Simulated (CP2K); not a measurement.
# Indole: bond lengths and angles

Indole (C₈H₇N), its geometry optimised with PBE in CP2K. Hydrogen atoms carry no label.

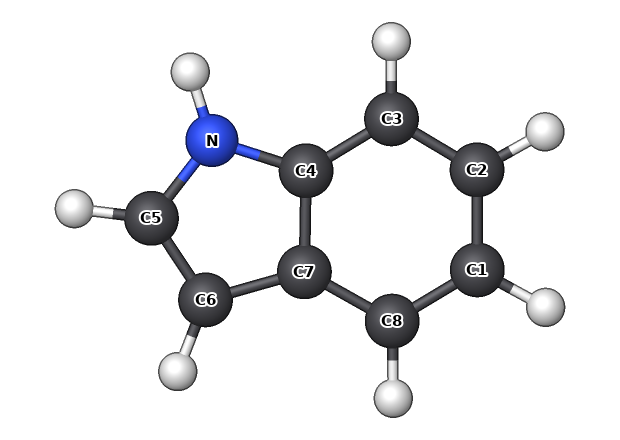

All atoms other than hydrogen lie in one plane, to within 0.01 Å. Among the bonds without hydrogen the shortest is a C–C bond with 1.376 Å, the longest a C–C bond with 1.436 Å.

| bond | length (Å) |
| --- | --- |
| C1–C2 | 1.413 |
| C1–C8 | 1.391 |
| C2–C3 | 1.393 |
| C3–C4 | 1.400 |
| C4–N | 1.382 |
| C4–C7 | 1.427 |
| N–C5 | 1.386 |
| C5–C6 | 1.376 |
| C6–C7 | 1.436 |
| C7–C8 | 1.408 |

| angle | degrees |
| --- | --- |
| C2–C1–C8 | 121.2 |
| C1–C2–C3 | 121.2 |
| C2–C3–C4 | 117.4 |
| C3–C4–N | 130.5 |
| C3–C4–C7 | 122.5 |
| N–C4–C7 | 107.0 |
| C4–N–C5 | 109.5 |
| N–C5–C6 | 109.3 |
| C5–C6–C7 | 107.2 |
| C4–C7–C6 | 107.0 |
| C4–C7–C8 | 118.6 |
| C6–C7–C8 | 134.4 |
| C1–C8–C7 | 119.1 |

Run time: 3 min on 2 threads of Intel Xeon 6975P-C (Granite Rapids), shared host (CP2K, relaxation, PBE, C8H7N, 16 atoms, basis TZV2P-MOLOPT).
